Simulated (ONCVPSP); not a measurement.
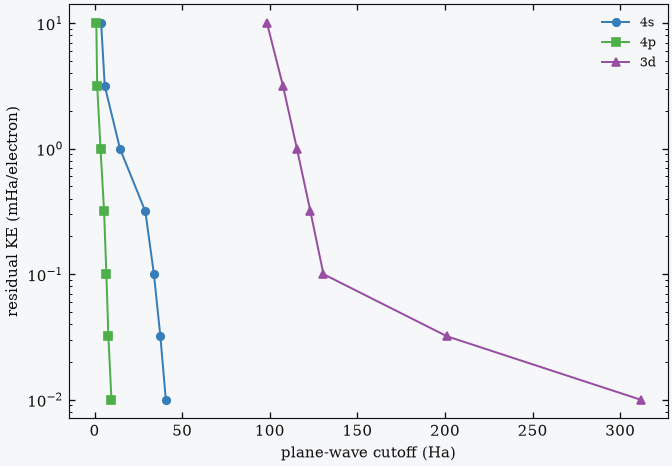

Residual kinetic energy of the pseudo-waves (the first of each channel, and further valence shells) beyond the plane-wave cutoff, as the generator prints it.

Zinc, optimised norm-conserving Vanderbilt (ONCV), made with ONCVPSP 4.0.1 (PBE, scalar-relativistic). Core [Ar], reference 3d10 4s1.5 4p0.5. Waves: 4s: rc 2.00 bohr, ncon 5, nbas 8, qcut 2.8 1/bohr, 2 projectors, debl 0.7 Ha; 4p: rc 2.10 bohr, ncon 4, nbas 7, qcut 4.1 1/bohr, 1 projector; 3d: rc 0.85 bohr, ncon 4, nbas 8, qcut 16.3 1/bohr, 2 projectors, debl 1.9 Ha. Local part: polynomial inside 0.75 bohr (lpopt 4, dvloc0 0 Ha). Core correction: Teter function, fcfact 4.5, rcfact 1.35.

Question: Which wave is the hardest at 1 mHa per electron, and which settings govern it?

Answer: 3d, with rc = 0.85 bohr and qcut = 16.3 1/bohr. The optimisation minimises, but can't always remove, the kinetic energy above qcut²/2 = 132.8 Ha, and a larger rc would as a rule soften the wave at some cost in transferability.

Question: Which cutoffs does the potential need for its occupied states?

Answer: 115 Ha for 1 mHa and 131 Ha for 0.1 mHa per electron. The first is set by 3d.

Question: At which cutoff does each wave reach 1 mHa per electron?

Answer: 3d: 115 Ha; 4s: 14 Ha; 4p: 3.4 Ha.

The potential isn't sound: its ghost test gives GHOST(-) flagged for s at -75.7 eV, p at -8.2 eV; no localised positive-energy state flagged.

The ONCVPSP run behind this needed 4 s on one thread (processor not recorded).
